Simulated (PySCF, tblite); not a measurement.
# C8H13BO: geometry, infrared bands and NMR shifts

Aim: predict the infrared bands and NMR shifts of C8H13BO (`BC1=CCOCC(CC)=C1`).

Computed with tblite 0.8.0 and PySCF 2.14.0, with density-fitted response routines of our own, on a single molecule in the gas phase. Atoms are numbered from 0 throughout.

**1. The molecule as given**

23 atoms, charge 0, multiplicity 1; geometry from: force field or distance geometry start.

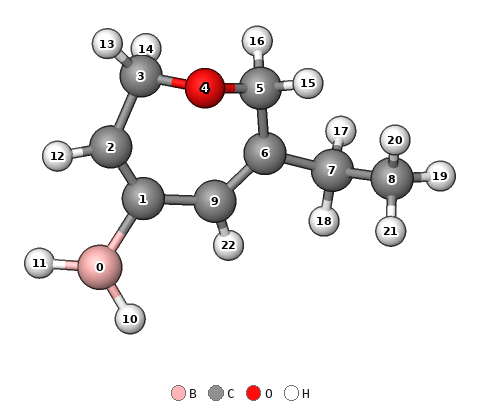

As it starts; boron pink, carbon grey, oxygen red, hydrogen white, atoms numbered; sticks join atoms by distance.

**2. Optimising the geometry with GFN2-xTB**

What the job is given:

```
{"job": {"kind": "relax", "xc": "GFN2-xTB", "basis": "xTB"}, "charge": 0, "multiplicity": 1}
B     -2.813500    -1.657400     0.370800
C     -1.793000    -0.497900     0.075700
C     -2.304000     0.709600     0.132000
C     -1.534800     1.978100    -0.117700
O     -0.402900     1.865600     0.671400
C      0.714900     1.391100     0.004000
C      0.671700    -0.086600    -0.225400
C      1.952100    -0.787600    -0.522500
C      2.990200    -0.682400     0.537100
C     -0.404700    -0.901700    -0.183800
H     -2.371200    -2.718000     0.624300
H     -3.923400    -1.563500    -0.051600
H     -3.365400     0.788300     0.358000
H     -2.129200     2.867300     0.125100
H     -1.287200     2.055400    -1.190500
H      1.582500     1.639700     0.692000
H      0.842300     1.972500    -0.917300
H      2.289000    -0.451300    -1.539300
H      1.682500    -1.867400    -0.632800
H      3.960500    -0.991400     0.074900
H      3.097000     0.315400     0.997000
H      2.771500    -1.405700     1.369400
H     -0.229600    -1.945000    -0.367800
```

Started as:

```sh
$ OMP_NUM_THREADS=1 python probes_run.py task.json out
```

The driver reads the jobs from task.json and runs them one after another.

The log of the run:

```text
step      E/eV     max force
  0    -788.47335    2.797
  1    -788.70498    1.987
  2    -788.80976    0.740
  3    -788.88798    0.763
  4    -788.94493    0.631
  5    -788.97497    0.518
  6    -788.99724    0.296
  7    -789.01485    0.262
  8    -789.03001    0.272
  9    -789.04349    0.277
 10    -789.05477    0.279
 11    -789.06474    0.278
 12    -789.07423    0.251
 13    -789.08255    0.209
 14    -789.08835    0.161
 15    -789.09257    0.163
 16    -789.09705    0.172
 17    -789.10205    0.183
 18    -789.10643    0.155
 19    -789.10969    0.117
 20    -789.11253    0.150
 21    -789.11592    0.149
 22    -789.11996    0.137
 23    -789.12364    0.144
 24    -789.12648    0.136
 25    -789.12899    0.113
 26    -789.13150    0.103
 27    -789.13391    0.115
 28    -789.13609    0.125
 29    -789.13820    0.112
 30    -789.14046    0.114
 31    -789.14267    0.130
 32    -789.14438    0.099
 33    -789.14549    0.061
 34    -789.14627    0.064
 35    -789.14698    0.062
 36    -789.14763    0.057
 37    -789.14826    0.066
 38    -789.14891    0.060
 39    -789.14959    0.061
 40    -789.15021    0.050
 41    -789.15075    0.054
 42    -789.15133    0.069
 43    -789.15203    0.081
 44    -789.15285    0.077
 45    -789.15377    0.063
 46    -789.15483    0.077
 47    -789.15614    0.095
 48    -789.15771    0.108
 49    -789.15915    0.099
 50    -789.16020    0.063
 51    -789.16102    0.080
 52    -789.16191    0.101
 53    -789.16293    0.082
 54    -789.16424    0.047
 55    -789.16468    0.045
 56    -789.16526    0.047
 57    -789.16569    0.045
 58    -789.16612    0.046
 59    -789.16644    0.041
 60    -789.16678    0.049
 61    -789.16717    0.048
 62    -789.16763    0.051
 63    -789.16815    0.053
 64    -789.16873    0.056
 65    -789.16937    0.051
 66    -789.17002    0.048
 67    -789.17058    0.067
 68    -789.17106    0.067
 69    -789.17157    0.054
 70    -789.17217    0.056
 71    -789.17278    0.050
 72    -789.17324    0.046
 73    -789.17354    0.039
 74    -789.17386    0.036
 75    -789.17421    0.034
 76    -789.17449    0.041
 77    -789.17471    0.035
 78    -789.17492    0.029
 79    -789.17516    0.031
 80    -789.17539    0.036
 81    -789.17560    0.036
 82    -789.17582    0.041
 83    -789.17616    0.044
 84    -789.17668    0.055
 85    -789.17735    0.066
 86    -789.17802    0.052
 87    -789.17865    0.057
 88    -789.17918    0.063
 89    -789.17974    0.066
 90    -789.18027    0.056
 91    -789.18070    0.043
 92    -789.18105    0.046
 93    -789.18144    0.036
 94    -789.18176    0.036
 95    -789.18197    0.024
 96    -789.18211    0.023
 97    -789.18220    0.021
 98    -789.18230    0.020
 99    -789.18240    0.019
100    -789.18251    0.023
101    -789.18260    0.022
102    -789.18267    0.021
103    -789.18275    0.021
104    -789.18285    0.021
105    -789.18293    0.018
106    -789.18298    0.018
107    -789.18302    0.015
108    -789.18305    0.013
109    -789.18309    0.012
110    -789.18312    0.011
111    -789.18314    0.012
112    -789.18316    0.012
113    -789.18319    0.012
114    -789.18323    0.013
115    -789.18326    0.013
116    -789.18331    0.015
117    -789.18336    0.015
118    -789.18344    0.018
119    -789.18352    0.019
120    -789.18358    0.017
121    -789.18364    0.015
122    -789.18368    0.018
123    -789.18372    0.017
124    -789.18376    0.013
125    -789.18378    0.011
126    -789.18381    0.011
127    -789.18383    0.012
128    -789.18385    0.009
```

Hardware: 1 thread of Arm Neoverse N1, shared host.

Relaxation path: (not every step is listed)

```csv
step,energy from step 0 (eV),largest force (eV/Å)
0,0.0000,2.7974
1,-0.2316,1.9866
2,-0.3364,0.7399
3,-0.4146,0.7625
4,-0.4716,0.6315
5,-0.5016,0.5181
6,-0.5239,0.2963
7,-0.5415,0.2624
8,-0.5567,0.2717
19,-0.6363,0.1173
30,-0.6671,0.1139
41,-0.6774,0.0536
52,-0.6886,0.1011
63,-0.6948,0.0528
74,-0.7005,0.0359
85,-0.7040,0.0658
96,-0.7088,0.0226
107,-0.7097,0.0149
118,-0.7101,0.0184
123,-0.7104,0.0173
124,-0.7104,0.0129
125,-0.7104,0.0112
126,-0.7105,0.0106
127,-0.7105,0.0123
128,-0.7105,0.0088
```

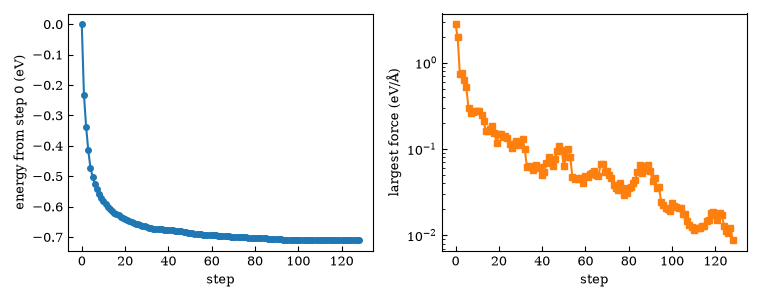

Energy and largest force along the relaxation.

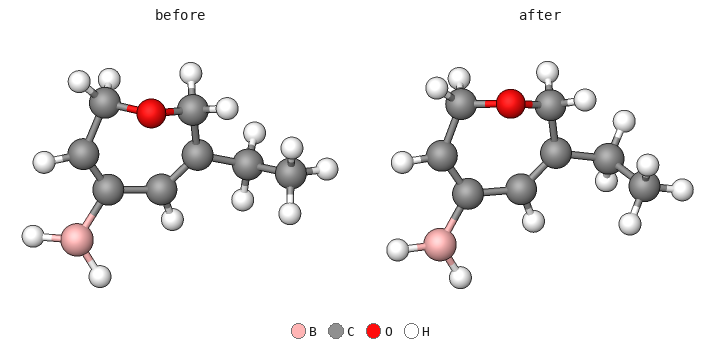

Before and after, at one scale.

Close pairs (by a distance rule), those that changed most:

```csv
bond,before (Å),after (Å),change (Å)
C7–C8,1.487,1.530,+0.043
C1–C2,1.312,1.353,+0.040
C5–H15,1.135,1.095,-0.039
C8–H21,1.124,1.087,-0.037
C8–H19,1.118,1.088,-0.031
C7–H17,1.123,1.093,-0.030
C7–H18,1.118,1.091,-0.027
C3–O4,1.384,1.408,+0.024
```

The final coordinates are the input of the step that follows.

**3. Vibrational analysis with GFN2-xTB**

What the job is given:

```
{"job": {"kind": "ir", "xc": "GFN2-xTB", "basis": "xTB"}, "charge": 0, "multiplicity": 1}
B     -2.705258    -1.755504     0.417484
C     -1.765997    -0.556827     0.128137
C     -2.296074     0.687522     0.110422
C     -1.582600     1.980909    -0.136365
O     -0.319624     2.079489     0.479090
C      0.731502     1.459079    -0.207600
C      0.694755    -0.040540    -0.319468
C      2.048286    -0.639002    -0.611234
C      2.820922    -0.914843     0.680262
C     -0.360687    -0.843764    -0.152401
H     -2.301714    -2.852934     0.382182
H     -3.832133    -1.564961     0.664503
H     -3.355623     0.795140     0.299003
H     -2.169022     2.805352     0.281872
H     -1.491869     2.147393    -1.223633
H      1.627406     1.747355     0.353081
H      0.827431     1.882744    -1.225124
H      2.625295     0.045969    -1.237301
H      1.925774    -1.576490    -1.156404
H      3.796334    -1.340290     0.454889
H      2.967222     0.002001     1.246607
H      2.270888    -1.616066     1.303293
H     -0.159966    -1.904749    -0.248280
```

The log of the run:

```text
mode    cm-1     km/mol
  1     -23.3      1.85
  2      72.5      0.44
  3     116.0      1.53
  4     126.5      0.24
  5     190.3      0.01
  6     216.3      1.38
  7     243.3      2.11
  8     275.3      0.18
  9     303.6      3.02
 10     367.7      1.83
 11     384.3      0.10
 12     417.6      2.73
 13     512.7      1.75
 14     527.7      1.22
 15     577.1     12.00
 16     646.0      2.88
 17     780.8     42.57
 18     821.0     10.68
 19     826.0     19.82
 20     827.3    116.61
 21     842.9     12.02
 22     870.3      1.29
 23     900.6      1.30
 24     950.1      9.90
 25     962.2      9.26
 26     999.4     13.27
 27    1027.8     13.27
 28    1073.1     17.24
 29    1078.6      3.47
 30    1080.2     10.10
 31    1128.1     38.85
 32    1158.4     11.85
 33    1180.1     12.92
 34    1202.5      0.18
 35    1240.4    111.04
 36    1243.7      4.46
 37    1280.8      9.16
 38    1314.8      1.34
 39    1320.1      0.30
 40    1331.0      4.49
 41    1342.0     13.88
 42    1382.0      3.11
 43    1409.3      1.42
 44    1431.2      2.75
 45    1440.0      5.06
 46    1490.4      1.40
 47    1498.6      3.27
 48    1503.7      2.14
 49    1600.6     83.37
 50    1687.7     22.23
 51    2637.8    146.72
 52    2667.8    133.92
 53    2788.9     71.09
 54    2819.4     56.25
 55    2939.4     19.74
 56    2946.0     30.22
 57    2966.7     41.92
 58    2984.9     29.50
 59    3031.1     54.56
 60    3036.0     27.52
 61    3040.2     52.86
 62    3042.5     28.18
 63    3058.5     30.70
```

Hardware: 1 thread of Arm Neoverse N1, shared host.

Which atoms move in the most intense modes:

```csv
cm⁻¹,km/mol,atoms
827,116.6,"H10 28 %, H11 26 %, B0 23 %, H12 10 %"
1240,111.0,"B0 23 %, H10 23 %, H11 21 %, C1 15 %"
1601,83.4,"C2 46 %, C1 46 %"
2638,146.7,"H10 55 %, H11 40 %"
2668,133.9,"H11 52 %, H10 37 %, B0 11 %"
2789,71.1,H16 93 %
2819,56.2,H14 93 %
3031,54.6,H19 84 %
```

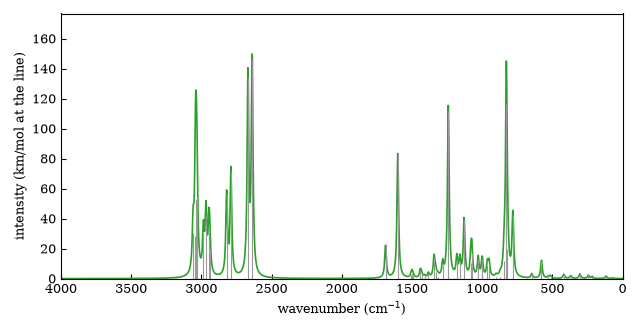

The infrared spectrum from these modes, unscaled. Lines are broadened to a width of 14 cm⁻¹ (Lorentzian).

**4. NMR shieldings: PBE0/pcSseg-1**

The job, as its differences from that of step 3:

```diff
@@ -1,2 +1,2 @@
-{"job": {"kind": "ir", "xc": "GFN2-xTB", "basis": "xTB"}, "charge": 0, "multiplicity": 1}
+{"job": {"kind": "nmr", "xc": "PBE0", "basis": "pcSseg-1"}, "charge": 0, "multiplicity": 1}
 B     -2.705258    -1.755504     0.417484
```

With the program's defaults for keys left out, this is: GIAO PBE0/pcSseg-1 NMR shielding, non-relativistic, gas phase.

The log of the run:

```text
coarse grid: 18920 points
cycle   1  E = -411.9755548618  dE =  1.331e+00  |g| = 6.156e-01  |ddm| = 4.408e+00
cycle   2  E = -411.9130203847  dE =  6.253e-02  |g| = 8.526e-01  |ddm| = 1.552e+00
cycle   3  E = -412.0575281089  dE = -1.445e-01  |g| = 1.207e-01  |ddm| = 1.005e+00
cycle   4  E = -412.0601855598  dE = -2.657e-03  |g| = 4.962e-02  |ddm| = 1.358e-01
cycle   5  E = -412.0607490754  dE = -5.635e-04  |g| = 1.654e-02  |ddm| = 5.784e-02
cycle   6  E = -412.0608148169  dE = -6.574e-05  |g| = 5.907e-03  |ddm| = 2.199e-02
cycle   7  E = -412.0608231876  dE = -8.371e-06  |g| = 7.299e-04  |ddm| = 6.653e-03
final grid: 181920 points
cycle   8  E = -412.1320680904  dE = -6.018e-05  |g| = 1.231e-02  |ddm| = 5.555e-02
cycle   9  E = -412.1320434877  dE =  2.460e-05  |g| = 1.695e-02  |ddm| = 2.487e-02
cycle  10  E = -412.1321009050  dE = -5.742e-05  |g| = 1.855e-03  |ddm| = 1.488e-02
cycle  11  E = -412.1321016332  dE = -7.283e-07  |g| = 3.355e-04  |ddm| = 2.201e-03
cycle  12  E = -412.1321016531  dE = -1.991e-08  |g| = 1.696e-04  |ddm| = 4.384e-04
cycle  13  E = -412.1321016597  dE = -6.506e-09  |g| = 5.378e-05  |ddm| = 2.029e-04
cycle  14  E = -412.1321016604  dE = -7.442e-10  |g| = 9.297e-06  |ddm| = 6.684e-05
converged SCF energy = -412.1321016604

GIAO shielding tensors (ppm)
atom      isotropic    diamagn.    paramagn.     s11        s22        s33       span
  0 B       23.584     191.840    -168.256    -23.903    -17.985    112.639    136.542
  1 C       33.056     251.302    -218.246    -71.821     -4.494    175.483    247.304
  2 C       12.560     258.333    -245.774    -87.971     -1.869    127.519    215.490
  3 C      110.368     245.781    -135.413     85.710     92.084    153.311     67.601
  4 O      289.563     397.848    -108.285    257.439    285.960    325.289     67.850
  5 C      106.570     243.813    -137.243     73.531     90.236    155.943     82.412
  6 C       27.684     266.430    -238.746    -73.859     11.475    145.438    219.297
  7 C      153.644     247.843     -94.199    139.728    149.051    172.154     32.426
  8 C      168.069     246.590     -78.521    150.978    167.009    186.221     35.243
  9 C       51.307     253.307    -202.000    -41.849     69.212    126.557    168.405
 10 H       24.652      29.989      -5.336     18.448     27.162     28.347      9.899
 11 H       24.929      29.419      -4.490     18.945     27.657     28.186      9.241
 12 H       24.519      31.573      -7.053     21.889     24.088     27.582      5.693
 13 H       26.809      28.499      -1.689     21.640     25.779     33.009     11.369
 14 H       27.330      29.759      -2.429     24.135     26.505     31.350      7.214
 15 H       26.972      30.676      -3.704     21.888     27.266     31.762      9.874
 16 H       27.146      30.567      -3.420     22.544     28.457     30.439      7.895
 17 H       30.002      31.475      -1.473     26.462     29.520     34.025      7.564
 18 H       29.590      32.161      -2.572     25.420     28.679     34.671      9.251
 19 H       30.470      27.351       3.120     26.242     27.315     37.853     11.611
 20 H       30.555      30.085       0.469     26.157     30.058     35.449      9.293
 21 H       30.694      30.568       0.126     26.656     29.519     35.906      9.251
 22 H       24.990      35.761     -10.772     21.962     23.012     29.995      8.033
```

Wall time 2.2 min (1 thread of Arm Neoverse N1, shared host); peak memory 1.1 GiB.

Shifts follow as δ = σ(reference) − σ, with reference shieldings (ppm) from runs at the same level and on the same kind of geometry: 1H TMS 31.72, 13C TMS 186.9, 17O H2O 336.1, 11B BF3·OEt2 100.1. The references are single molecules in the gas phase, so shifts against H2O, NH3, PH3, H3PO4 or CFCl3 are not on the usual liquid scales and can be off by tens of ppm. Atoms listed in one row are averaged.

```csv
atoms,environment,σ (ppm),δ (ppm),δ scaled to CDCl3
C2,alkene CH,12.6,174.4,168.3
C6,fully substituted alkene carbon,27.7,159.2,153.5
C1,fully substituted alkene carbon,33.1,153.9,148.3
C9,alkene CH,51.3,135.6,130.4
C5,allylic sp3 CH2 bonded to O,106.6,80.4,76.5
C3,allylic sp3 CH2 bonded to O,110.4,76.6,72.8
C7,allylic sp3 CH2,153.6,33.3,30.6
C8,methyl carbon,168.1,18.9,16.5
H12,hydrogen on an alkene CH,24.52,7.20,6.89
"H10, H11",hydrogen on a boron bonded to C,24.79,6.93,–
H22,hydrogen on an alkene CH,24.99,6.73,6.45
"H15, H16",hydrogen on an allylic sp3 CH2 bonded to O,27.06,4.66,4.50
"H13, H14",hydrogen on an allylic sp3 CH2 bonded to O,27.07,4.65,4.49
"H17, H18",hydrogen on an allylic sp3 CH2,29.80,1.92,1.92
"H19, H20, H21",hydrogen on a methyl carbon,30.57,1.14,1.18
B0,"boron bonded to C, 2 H",23.6,76.5,–
O4,ether oxygen,289.6,46.5,–
```

The scaled column applies a straight-line fit of computed shieldings to shifts measured in CDCl3 (root-mean-square error 0.16 ppm for H, 1.9 ppm for C).

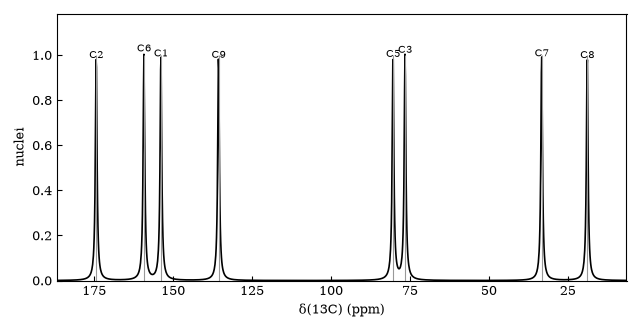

13C lines at the computed shifts, without couplings. Lines are broadened to a width of 0.62 ppm (Lorentzian).

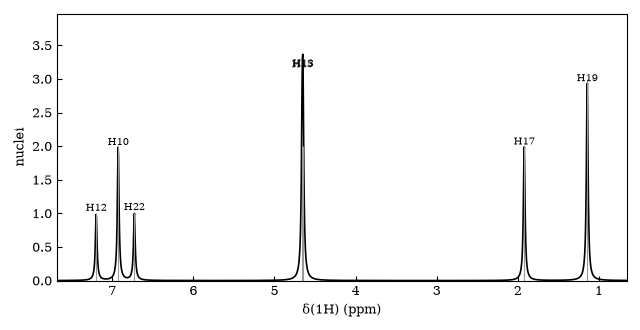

1H lines at the computed shifts, without couplings. Lines are broadened to a width of 0.02 ppm (Lorentzian).

Charges from the same density, by scheme (e):

| atoms | Mulliken | IAO | Hirshfeld | ESP fit |
| --- | --- | --- | --- | --- |
| B0 | 0.24 | 0.01 | 0.13 | 0.19 |
| C1 | -0.30 | -0.14 | -0.08 | 0.06 |
| C2 | -0.14 | -0.09 | -0.01 | -0.11 |
| C3 | 0.14 | -0.07 | 0.00 | 0.02 |
| O4 | -0.51 | -0.38 | -0.14 | -0.34 |
| C5 | 0.19 | -0.06 | 0.00 | 0.05 |
| C6 | -0.37 | 0.00 | 0.01 | 0.07 |
| C7 | -0.19 | -0.25 | -0.07 | 0.03 |
| C8 | -0.26 | -0.41 | -0.12 | -0.11 |
| C9 | 0.00 | -0.18 | -0.07 | -0.38 |

ESP fit charges:

B0 0.19; C1 0.06; C2 -0.11; C3 0.02; O4 -0.34; C5 0.05; C6 0.07; C7 0.03; C8 -0.11; C9 -0.38; H10 -0.10; H11 -0.12; H12 0.10; H13 0.11; H14 0.08; H15 0.10; H16 0.05; H17 0.00; H18 0.01; H19 0.03; H20 0.03; H21 0.04; H22 0.17

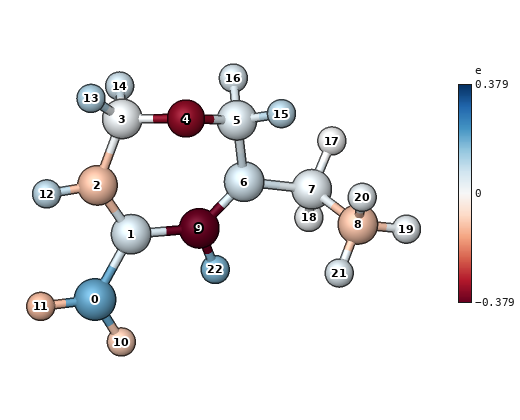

ESP fit charges, as colours on the atoms.

Mayer bond orders: B0–C1 1.03, C1–C2 1.73, C2–C3 1.03, C3–O4 0.95, O4–C5 0.95, C5–C6 0.99, C6–C7 1.07, C7–C8 1.03, C6–C9 1.78, C9–C1 1.12.

Ring of atoms C1, C2, C3, O4, C5, C6, C9: NICS(0) 2.4, NICS(1) -0.1, NICS(1)zz 5.2 ppm (means of both faces).

The fields below are evaluated on a grid from the run's orbitals.

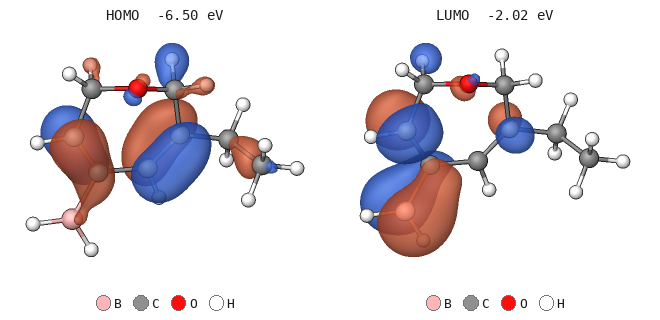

Frontier orbitals at PBE0/pcSseg-1; each surface holds 70 % of the orbital's density, blue and red mark the sign.

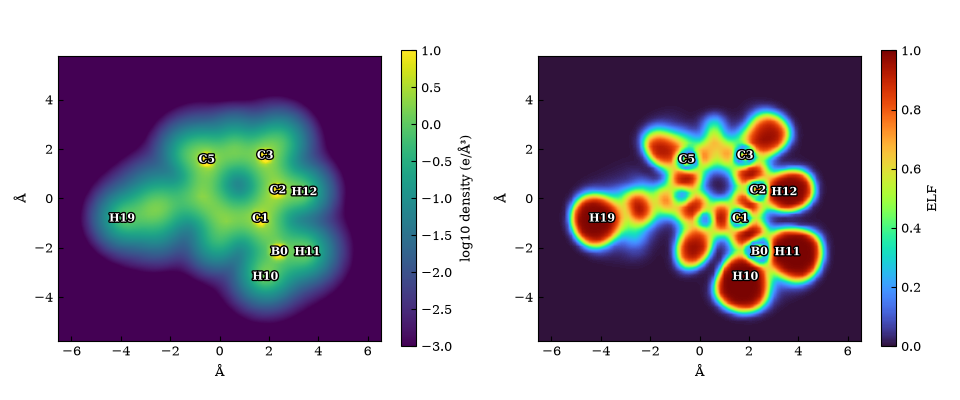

Density (left) and ELF (right) in a plane through or near 9 of the atoms.

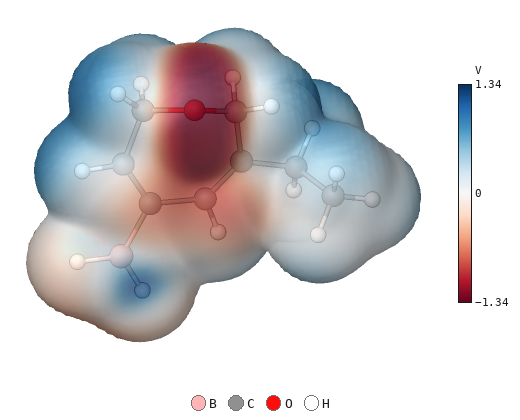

The potential that a unit positive charge feels on the 0.002 e/bohr³ surface, from -1.34 V near O4 to 0.90 V near B0.

**5. Summary of results**

| quantity | value |
| --- | --- |
| strongest single infrared mode (GFN2-xTB) | 2638 cm⁻¹, 147 km/mol |
| zero-point energy (GFN2-xTB) | 118.9 kcal/mol |
| 13C shifts against TMS (PBE0/pcSseg-1) | 174.4, 159.2, 153.9, 135.6, 80.4, 76.6, 33.3, 18.9 ppm |
| 1H shifts against TMS (PBE0/pcSseg-1, means over atoms taken as alike) | 7.20, 6.93, 6.73, 4.66, 4.65, 1.92, 1.14 ppm |
| 11B shifts against BF3·OEt2 (PBE0/pcSseg-1) | 76.5 ppm |
| 17O shifts against H2O (PBE0/pcSseg-1) | 46.5 ppm |
| surface potential, least and greatest | -1.34 V and 0.90 V |

Relaxing lowered the energy by 0.711 eV in 128 steps; the close pair that moved most is C7–C8, from 1.487 to 1.530 Å. The lowest mode is imaginary (23i cm⁻¹), so the xTB geometry is not a minimum. The strongest single mode, at 2638 cm⁻¹, moves mainly H10 and H11. GFN2-xTB is a fitted tight-binding method: band positions and strengths are rough. Its intensities can rank the bands wrongly. At PBE0/pcSseg-1: Shielding is most anisotropic at C1 (span 247 ppm, paramagnetic term -218 ppm). At PBE0/pcSseg-1, counted by nearest atom on the grid, the HOMO lies on C6, C9 about 23 % each; C2 18 %, the LUMO on B0 29 %; C2 27 %.
